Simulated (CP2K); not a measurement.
# NEXAFS of acetamide from linear-response TDDFT, part 2 of 2

Wanted: line positions and strengths at the C K and O K edges of acetamide.

CP2K 2026.2; core excitations of acetamide by linear-response TDDFT with core-valence separation.

So far. Step 2 (Relaxing the start structure): The optimisation converged. Bond lengths (Å): C1–C2 1.519, C2–N3 1.372, C2–O4 1.233, C–H 1.097, N–H 1.012 to 1.014. Step 4 (GW2X correction, C K edge): Against PBEh(45%) in aug-cc-pVDZ, the leading lines move by +6.48 eV (C1, to 290.30) and +6.68 eV (C2, to 290.02).

### Step 5. O K edge, PBEh(45%), aug-cc-pVDZ

Level of this step: core excitations by linear-response TDDFT with core-valence separation, all-electron GAPW, PBEh(45%) (CP2K).

One atom of each bonding pattern is excited: O4 (bonded to C).

The input, run.inp:

```
&GLOBAL
  PROJECT mol
  RUN_TYPE ENERGY
  PRINT_LEVEL LOW
  PREFERRED_DIAG_LIBRARY SCALAPACK
&END GLOBAL
&FORCE_EVAL
  &DFT
    BASIS_SET_FILE_NAME EMSL_BASIS_SETS
    POTENTIAL_FILE_NAME POTENTIAL
    AUTO_BASIS RI_XAS MEDIUM
    CHARGE 0
    &MGRID
      CUTOFF 300
      REL_CUTOFF 50
      NGRIDS 5
    &END MGRID
    &QS
      METHOD GAPW
    &END QS
    &POISSON
      PERIODIC NONE
      PSOLVER WAVELET
    &END POISSON
    &SCF
      SCF_GUESS RESTART
      EPS_SCF 1.0E-07
      MAX_SCF 60
    &END SCF
    &XC
      &XC_FUNCTIONAL
        &HYB_GGA_XC_PBEH
          _BETA 0.45
        &END HYB_GGA_XC_PBEH
      &END XC_FUNCTIONAL
      &HF
        FRACTION 0.45
        &MEMORY
          MAX_MEMORY 3000
        &END MEMORY
      &END HF
    &END XC
    &XAS_TDP
      &DONOR_STATES
        DEFINE_EXCITED BY_INDEX
        ATOM_LIST 4
        STATE_TYPES 1s
        N_SEARCH 4
        LOCALIZE
      &END DONOR_STATES
      TAMM_DANCOFF T
      N_EXCITED 30
      GRID O 150 200
      &KERNEL
        RI_REGION 3
        &XC_FUNCTIONAL
          &HYB_GGA_XC_PBEH
            _BETA 0.45
          &END HYB_GGA_XC_PBEH
        &END XC_FUNCTIONAL
        &EXACT_EXCHANGE
          FRACTION 0.45
        &END EXACT_EXCHANGE
      &END KERNEL
    &END XAS_TDP
    &LOCALIZE
    &END LOCALIZE
  &END DFT
  &SUBSYS
    &CELL
      ABC 13 13 13
      PERIODIC NONE
    &END CELL
    &TOPOLOGY
      &CENTER_COORDINATES
      &END CENTER_COORDINATES
    &END TOPOLOGY
    &COORD
      C    -1.064768   -0.188782   -0.260850
      C     0.173567    0.048029    0.587154
      N     1.340647    0.246512   -0.106664
      O     0.143050    0.062743    1.820108
      H    -1.456831   -1.189337   -0.038045
      H    -0.886039   -0.106908   -1.340193
      H    -1.832994    0.537066    0.032654
      H     2.195379    0.380408    0.422594
      H     1.387989    0.210270   -1.116757
    &END COORD
    &KIND C
      BASIS_SET aug-cc-pVDZ
      POTENTIAL ALL
    &END KIND
    &KIND N
      BASIS_SET aug-cc-pVDZ
      POTENTIAL ALL
    &END KIND
    &KIND O
      BASIS_SET aug-cc-pVDZ
      POTENTIAL ALL
    &END KIND
    &KIND H
      BASIS_SET aug-cc-pVDZ
      POTENTIAL ALL
    &END KIND
  &END SUBSYS
&END FORCE_EVAL
```

Run with:

```bash
$ OMP_NUM_THREADS=2 cp2k.psmp -i run.inp -o run.out
```

Numbers of over 12 decimals in the logs are rounded to 6 here.

What it wrote:

```text
 [... SCF ...]
 Total energy:                                              -209.023487
 [...]
  # Start of calculations for donor state of type 1s for atom   4 of kind O
    The following localized MO(s) have been associated with the donor state(s)
    based on the overlap with the components of a minimal STO basis:
                                             Spin   MO index     overlap(sum)
                                                1          1          0.99585
    The next best overlap for spin 1 is 0.00000 for MO with index    1
    Mulliken population analysis retricted to the associated MO(s) yields:
                                                  Spin  MO index     charge
                                                     1         1      0.996
    Calculations done:
    First singlet XAS excitation energy (eV):                527.487023
  !===========================================================================!
  !     End of TDDFPT driven X-rays absorption spectroscopy calculations      !
  !===========================================================================!
 ENERGY| Total FORCE_EVAL ( QS ) energy [hartree]           -209.023487
```

It took 22 s on 2 threads of Arm Neoverse N1, shared host; peak memory 1.4 GiB.

137 basis functions. The leading line of an atom is its first one with 35 % of the strongest within 2.5 eV of its lowest line over the strength cut. The first lines with a strength over 0.0015, states within 0.01 eV together:

| atom | energy (eV) | states | strength, one atom |
| --- | --- | --- | --- |
| O4 (bonded to C) | 527.49 | 1 | 0.0360 |
|  | 531.08 | 1 | 0.0024 |
|  | 531.28 | 1 | 0.0017 |
|  | 532.61 | 1 | 0.0017 |
|  | 533.37 | 1 | 0.0027 |
|  | 533.51 | 1 | 0.0027 |
|  | 533.59 | 1 | 0.0019 |

On this uncorrected scale the thresholds (GW2X ionisation energy less its shift, from the run below) lie at O4 532.0 eV; lines above them are discretised continuum.

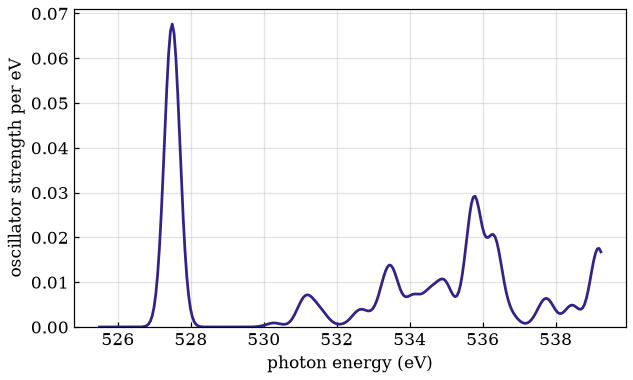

The O K spectrum of all atoms, Gaussian full width 0.5 eV.

### Step 6. GW2X correction, O K edge

Changed: GW2X switched on. The orbitals of the earlier run with this functional and basis are copied in, so most of the SCF is skipped.

Edit run.inp of step 5 so:

```diff
@@ -64,2 +64,4 @@
       &END KERNEL
+      &GW2X
+      &END GW2X
     &END XAS_TDP
```

What it wrote:

```text
 [... SCF ...]
 Total energy:                                              -209.023487
 [...]
  # Start of calculations for donor state of type 1s for atom   4 of kind O
    The following localized MO(s) have been associated with the donor state(s)
    based on the overlap with the components of a minimal STO basis:
                                             Spin   MO index     overlap(sum)
                                                1          1          0.99585
[...]
4                        0.000138
      Final GW2X shift for this donor MO (eV):   4.779789
    Calculations done:
    First singlet XAS excitation energy (eV):                532.266812
    Ionization potentials for XPS (GW2X):                    536.790427
  !===========================================================================!
  !     End of TDDFPT driven X-rays absorption spectroscopy calculations      !
  !===========================================================================!
 ENERGY| Total FORCE_EVAL ( QS ) energy [hartree]           -207.999542
```

Wall time 25 s (2 threads); peak memory 1.4 GiB; 40 s of CPU time.

The closing ENERGY line (-208.000 Ha) differs from the SCF total energy (-209.023 Ha); it is printed after the GW2X step and isn't used here.

Against PBEh(45%) in aug-cc-pVDZ, the leading line moves by +4.78 eV, to 532.27 eV.

```csv
atom,GW2X shift (eV),core ionisation energy (eV),leading line (eV),term value (eV)
O4,4.78,536.79,532.27,4.52
```

### Step 7. Another functional, O K edge

Changed: functional from PBEh(45%) to PBEh(60%).

Edit run.inp of step 5 so:

```diff
@@ -25,3 +25,3 @@
     &SCF
-      SCF_GUESS RESTART
+      SCF_GUESS ATOMIC
       EPS_SCF 1.0E-07
@@ -32,3 +32,3 @@
         &HYB_GGA_XC_PBEH
-          _BETA 0.45
+          _BETA 0.60
         &END HYB_GGA_XC_PBEH
@@ -36,3 +36,3 @@
       &HF
-        FRACTION 0.45
+        FRACTION 0.6
         &MEMORY
@@ -57,3 +57,3 @@
           &HYB_GGA_XC_PBEH
-            _BETA 0.45
+            _BETA 0.60
           &END HYB_GGA_XC_PBEH
@@ -61,3 +61,3 @@
         &EXACT_EXCHANGE
-          FRACTION 0.45
+          FRACTION 0.6
         &END EXACT_EXCHANGE
```

What it wrote:

```text
 [... SCF ...]
 Total energy:                                              -209.034559
 [...]
  # Start of calculations for donor state of type 1s for atom   4 of kind O
    The following localized MO(s) have been associated with the donor state(s)
    based on the overlap with the components of a minimal STO basis:
                                             Spin   MO index     overlap(sum)
                                                1          1          0.99641
    The next best overlap for spin 1 is 0.00000 for MO with index    1
    Mulliken population analysis retricted to the associated MO(s) yields:
                                                  Spin  MO index     charge
                                                     1         1      0.997
    Calculations done:
    First singlet XAS excitation energy (eV):                533.304608
  !===========================================================================!
  !     End of TDDFPT driven X-rays absorption spectroscopy calculations      !
  !===========================================================================!
 ENERGY| Total FORCE_EVAL ( QS ) energy [hartree]           -209.034559
```

Run time: 87 s. Hardware: 2 threads; peak memory 1.4 GiB.

Against PBEh(45%) in aug-cc-pVDZ, the leading line moves by +5.81 eV, to 533.30 eV; the strength of O4's goes from 0.0360 to 0.0412. The next line of O4 over the strength cut lies 4.78 eV higher, against 3.59.

### Step 8. GW2X on another functional, O K edge

Changed: functional from PBEh(45%) to PBEh(60%) and GW2X switched on. The orbitals of the earlier run with this functional and basis are copied in, so most of the SCF is skipped.

Edit run.inp of step 5 so:

```diff
@@ -32,3 +32,3 @@
         &HYB_GGA_XC_PBEH
-          _BETA 0.45
+          _BETA 0.60
         &END HYB_GGA_XC_PBEH
@@ -36,3 +36,3 @@
       &HF
-        FRACTION 0.45
+        FRACTION 0.6
         &MEMORY
@@ -57,3 +57,3 @@
           &HYB_GGA_XC_PBEH
-            _BETA 0.45
+            _BETA 0.60
           &END HYB_GGA_XC_PBEH
@@ -61,5 +61,7 @@
         &EXACT_EXCHANGE
-          FRACTION 0.45
+          FRACTION 0.6
         &END EXACT_EXCHANGE
       &END KERNEL
+      &GW2X
+      &END GW2X
     &END XAS_TDP
```

What it wrote:

```text
 [... SCF ...]
 Total energy:                                              -209.034559
 [...]
  # Start of calculations for donor state of type 1s for atom   4 of kind O
    The following localized MO(s) have been associated with the donor state(s)
    based on the overlap with the components of a minimal STO basis:
                                             Spin   MO index     overlap(sum)
                                                1          1          0.99641
[...]
4                        0.000119
      Final GW2X shift for this donor MO (eV):  -2.541432
    Calculations done:
    First singlet XAS excitation energy (eV):                530.763173
    Ionization potentials for XPS (GW2X):                    536.856454
  !===========================================================================!
  !     End of TDDFPT driven X-rays absorption spectroscopy calculations      !
  !===========================================================================!
 ENERGY| Total FORCE_EVAL ( QS ) energy [hartree]           -208.004494
```

Wall time 25 s (2 threads); peak memory 1.4 GiB.

The closing ENERGY line (-208.004 Ha) differs from the SCF total energy (-209.035 Ha); it is printed after the GW2X step and isn't used here.

Against PBEh(45%) in aug-cc-pVDZ, the leading line moves by +3.27 eV, to 530.76 eV. The next line of O4 over the strength cut lies 4.77 eV higher, against 3.59.

```csv
atom,GW2X shift (eV),core ionisation energy (eV),leading line (eV),term value (eV)
O4,-2.54,536.86,530.76,6.10
```

### Step 9. Another basis, C K edge

Changed: basis from aug-cc-pVDZ to 6-311G**.

The input, run.inp:

```
&GLOBAL
  PROJECT mol
  RUN_TYPE ENERGY
  PRINT_LEVEL LOW
  PREFERRED_DIAG_LIBRARY SCALAPACK
&END GLOBAL
&FORCE_EVAL
  &DFT
    BASIS_SET_FILE_NAME EMSL_BASIS_SETS
    POTENTIAL_FILE_NAME POTENTIAL
    AUTO_BASIS RI_XAS MEDIUM
    CHARGE 0
    &MGRID
      CUTOFF 300
      REL_CUTOFF 50
      NGRIDS 5
    &END MGRID
    &QS
      METHOD GAPW
    &END QS
    &POISSON
      PERIODIC NONE
      PSOLVER WAVELET
    &END POISSON
    &SCF
      SCF_GUESS ATOMIC
      EPS_SCF 1.0E-07
      MAX_SCF 60
    &END SCF
    &XC
      &XC_FUNCTIONAL
        &HYB_GGA_XC_PBEH
          _BETA 0.45
        &END HYB_GGA_XC_PBEH
      &END XC_FUNCTIONAL
      &HF
        FRACTION 0.45
        &MEMORY
          MAX_MEMORY 3000
        &END MEMORY
      &END HF
    &END XC
    &XAS_TDP
      &DONOR_STATES
        DEFINE_EXCITED BY_INDEX
        ATOM_LIST 1 2
        STATE_TYPES 1s 1s
        N_SEARCH 4
        LOCALIZE
      &END DONOR_STATES
      TAMM_DANCOFF T
      N_EXCITED 30
      GRID C 150 200
      &KERNEL
        RI_REGION 3
        &XC_FUNCTIONAL
          &HYB_GGA_XC_PBEH
            _BETA 0.45
          &END HYB_GGA_XC_PBEH
        &END XC_FUNCTIONAL
        &EXACT_EXCHANGE
          FRACTION 0.45
        &END EXACT_EXCHANGE
      &END KERNEL
    &END XAS_TDP
    &LOCALIZE
    &END LOCALIZE
  &END DFT
  &SUBSYS
    &CELL
      ABC 13 13 13
      PERIODIC NONE
    &END CELL
    &TOPOLOGY
      &CENTER_COORDINATES
      &END CENTER_COORDINATES
    &END TOPOLOGY
    &COORD
      C    -1.064768   -0.188782   -0.260850
      C     0.173567    0.048029    0.587154
      N     1.340647    0.246512   -0.106664
      O     0.143050    0.062743    1.820108
      H    -1.456831   -1.189337   -0.038045
      H    -0.886039   -0.106908   -1.340193
      H    -1.832994    0.537066    0.032654
      H     2.195379    0.380408    0.422594
      H     1.387989    0.210270   -1.116757
    &END COORD
    &KIND C
      BASIS_SET 6-311G**
      POTENTIAL ALL
    &END KIND
    &KIND N
      BASIS_SET 6-311G**
      POTENTIAL ALL
    &END KIND
    &KIND O
      BASIS_SET 6-311G**
      POTENTIAL ALL
    &END KIND
    &KIND H
      BASIS_SET 6-311G**
      POTENTIAL ALL
    &END KIND
  &END SUBSYS
&END FORCE_EVAL
```

What it wrote:

```text
 [... SCF ...]
 Total energy:                                              -209.045067
 [...]
  # Start of calculations for donor state of type 1s for atom   1 of kind C
    The following localized MO(s) have been associated with the donor state(s)
    based on the overlap with the components of a minimal STO basis:
                                             Spin   MO index     overlap(sum)
                                                1          4          0.99980
[...]
Mulliken population analysis retricted to the associated MO(s) yields:
                                                  Spin  MO index     charge
                                                     1         3      1.000
    Calculations done:
    First singlet XAS excitation energy (eV):                283.177386
  !===========================================================================!
  !     End of TDDFPT driven X-rays absorption spectroscopy calculations      !
  !===========================================================================!
 ENERGY| Total FORCE_EVAL ( QS ) energy [hartree]           -209.045067
```

It took 68 s on 2 threads; peak memory 1.2 GiB.

Against PBEh(45%) in aug-cc-pVDZ, the leading line moves by -0.16 eV, to 283.18 eV. For C1 the rule picks another line of the list in the two runs, so no shift is given. The next line of C2 over the strength cut lies 4.48 eV higher, against 4.65.

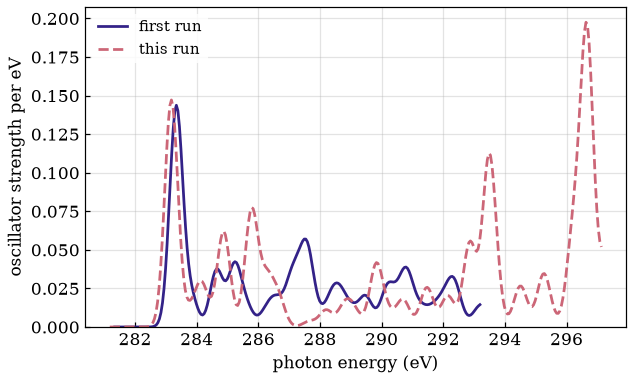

This run beside the first.

### Step 10. The C K edge level by level

```csv
level,exact exchange (%),C1 (eV),C2 (eV)
PBEh(45%),45,283.82,283.34
PBEh(45%) + GW2X,45,290.30,290.02
```

Leading lines.

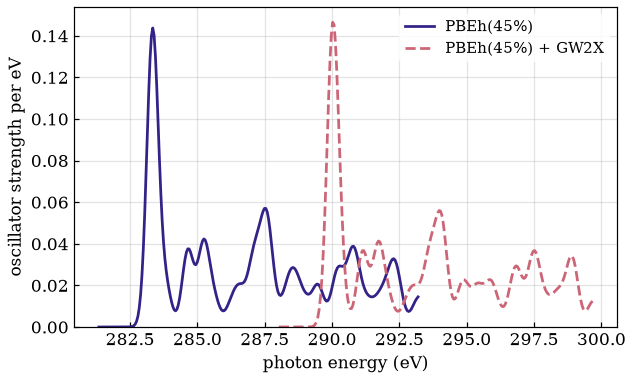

The spectrum at each level.

### Step 11. The O K edge level by level

```
           level  exact exchange (%)  O4 (eV)
       PBEh(45%)                  45   527.49
       PBEh(60%)                  60   533.30
PBEh(45%) + GW2X                  45   532.27
PBEh(60%) + GW2X                  60   530.76
```

Leading lines.

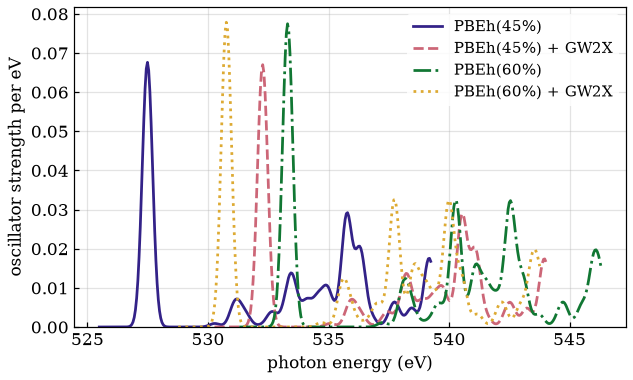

The spectrum at each level.

### Step 12. Outcome

```yaml
c_1s_ionisation_energy_pbeh_45_gw2x: C1 292.66 and C2 295.72 eV
o_1s_ionisation_energy_pbeh_45_gw2x: O4 536.79 eV
c_k_edge_leading_lines_pbeh_45_gw2x: C1 290.30 eV and C2 290.02 eV
o_k_edge_leading_lines_pbeh_45_gw2x: O4 532.27 eV
```

**Reading.** At PBEh(45%) + GW2X the leading lines run from C2 (bonded to C, N and O) to C1 (bonded to C and 3 H) over 0.28 eV. With GW2X the ionisation energy of O4 follows the functional less (536.79 and 536.86 eV) than the term value does (4.52 and 6.10 eV). At the O K edge the leading line of O4 moves from 527.5 eV (PBEh(45%)) to 533.3 eV (PBEh(60%)); with GW2X it lies at 532.3 eV (PBEh(45%)) and 530.8 eV (PBEh(60%)). Lines are vertical, at one geometry, with no vibrational structure. GW2X ionisation energies and lines can be off by 1 to 2 eV either way, and a good line position may hide errors that cancel. These values hold no scalar relativity, about 0.1 eV for C 1s. Rydberg lines, and the discretised continuum above threshold, depend on the basis and the box.

[Banner, clock and machine lines of the logs are left out without a mark of their own.]

[Logs are printed without paths, hosts, clocks, repeated set-up lines and the standing remarks that a program may print on its own settings, such as how far it seeks lower states.]

[Hosts, paths, dates, database ids (printed as entryN), source tags and the programs' standing remarks are cut or masked in the printed files.]
